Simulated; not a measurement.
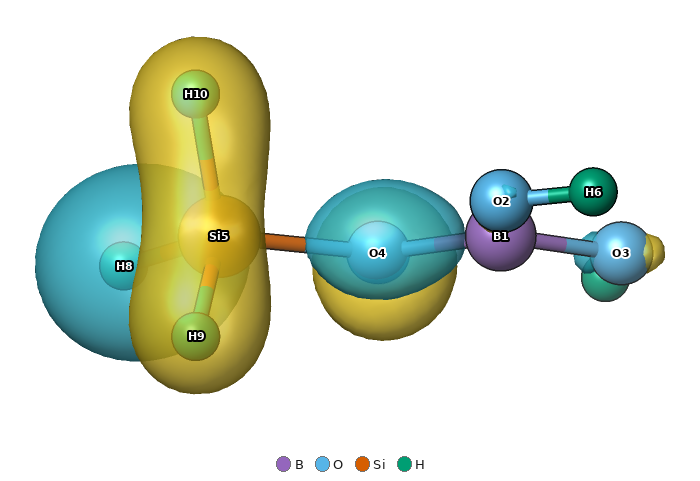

*BH$_{5}$O$_{3}$Si (SMILES OB(O)O[SiH3]). The HOMO−1 at ±0.15 Å⁻³ᐟ² (yellow and cyan are the two phases), seen from one side.*

Geometry: PBE0-D4/def2-SVP.

Method: isolated molecule in a Gaussian basis; Kohn-Sham density functional theory, functional PBE0.

The calculation's input:

```
crystal:
  periodic: [false, false, false]
  atoms:
    - {symbol: B, position_ang: [-0.729824, -0.415030, 0.228222]}
    - {symbol: O, position_ang: [-0.639862, -1.592392, 0.907352]}
    - {symbol: O, position_ang: [-1.711397, -0.234345, -0.699972]}
    - {symbol: O, position_ang: [0.173333, 0.577799, 0.488238]}
    - {symbol: Si, position_ang: [1.446924, 0.571410, 1.576169]}
    - {symbol: H, position_ang: [-1.323715, -2.215636, 0.644364]}
    - {symbol: H, position_ang: [-1.656003, 0.638939, -1.100182]}
    - {symbol: H, position_ang: [2.106657, 1.901531, 1.455771]}
    - {symbol: H, position_ang: [0.951604, 0.384020, 2.970685]}
    - {symbol: H, position_ang: [2.426394, -0.501838, 1.238843]}
basis:
  gaussian:
    orbitals: def2-TZVPD
hamiltonian:
  xc: {name: PBE0}
output: {forces: true, orbitals: {seedname: orbitals}}
```

Run with:

```sh
dft run input.yaml --threads 2 --pin off --max-ram 5220MiB --events-out events.jsonl --progress --plain --runs-dir runs
```

Question: Describe this orbital and give its energy.

Answer: Its weight (Hirshfeld) is mainly on Si5 (about 30 %), O4 (about 25 %), H8 (about 25 %), H9 (about 10 %) and H10 (about 10 %). Its energy is −9.23 eV.

Time and hardware: the run behind this (10 atoms in its input) took 8.4 s of wall time on 2 threads of Arm Neoverse V1. The host was shared, and the program was a development build.
